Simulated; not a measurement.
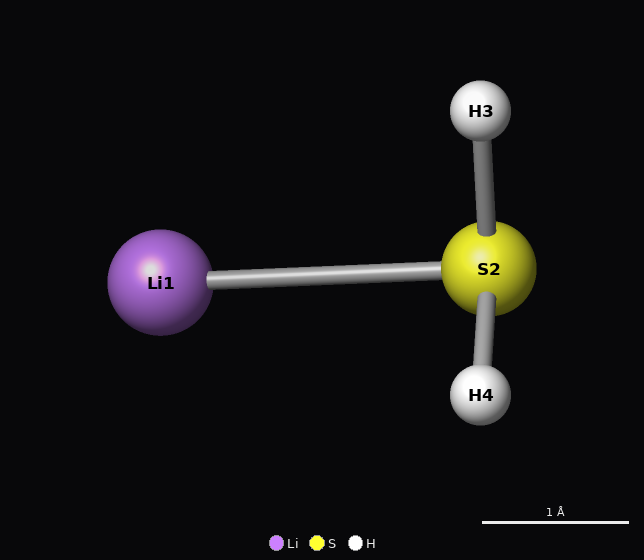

Charge +1, singlet. The geometry was computed by an optimisation with PBE0-D4/def2-TZVP. No frequency run is at hand to confirm it as a minimum.

Give these bond angles: Li1–S2–H3, H3–S2–H4.

```
    angle  degrees
Li1–S2–H3    101.2
 H3–S2–H4     93.5
```

Run time: the PBE0-D4/def2-TZVP run behind this (4 atoms in its input) took 2.9 s of wall time on 2 threads of Arm Neoverse V1. The host was shared, so the time is rough. The program was a development build.
